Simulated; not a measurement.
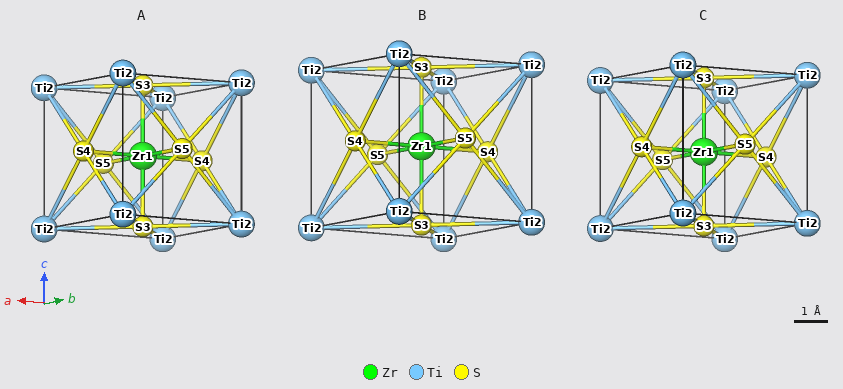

3 geometries from one relaxation of solid ZrTiS₃ (a generated structure, set up in Pm-3m) (coarse preliminary run), in shuffled order. The picture is a ball-and-stick view of the cell of the calculation, seen from a free direction.

These are results of DFT PBE, scalar-relativistic, plane waves, PAW, not measurements. (plane-wave cutoff 420 eV; k-point mesh 4 × 4 × 4; occupations gaussian; smearing width 0.1 eV; collinear spin; cell and atoms relaxed; force threshold 0.04 eV/Å; at most 70 steps)

### Order the frames from highest to lowest energy.

A, C, B. They are steps 0, 1, 5, at +3.739 eV per cell of the calculation, +1.123 eV per cell of the calculation relative to the last. Over 4 accepted moves (5 points after the start) the energy falls by 3.739 eV per cell of the calculation. All forces vanish by symmetry, so only the cell relaxes. The pressure goes from 46.24 to 0.37 GPa. At 1 point the geometry stayed and the basis and grid were re-selected for the new cell (energy shift of 31.0 meV per cell of the calculation at most each time). No atom moves by more than 0.005 Å relative to the cell. Cell: a = b = c 4.414 → 4.927 Å (+11.6 %). Volume +39.1 %. Some distances before and after: Ti2–S3 3.121 → 3.484 Å, Zr1–S3 2.207 → 2.464 Å. The space group stays Pm-3m (No. 221).

Cost: the PBE cell relaxation behind this (5 atoms in its input) took 7.8 s of wall time on one thread of AMD EPYC 9R45 (Zen 5), with a peak memory of 0.51 GiB. The command was `dft run input.yaml --threads 1 --pin off --max-ram 2560MiB --backend cpu --events-out ev --progress --plain --runs-dir out`. The host was shared, and the program was a development build.
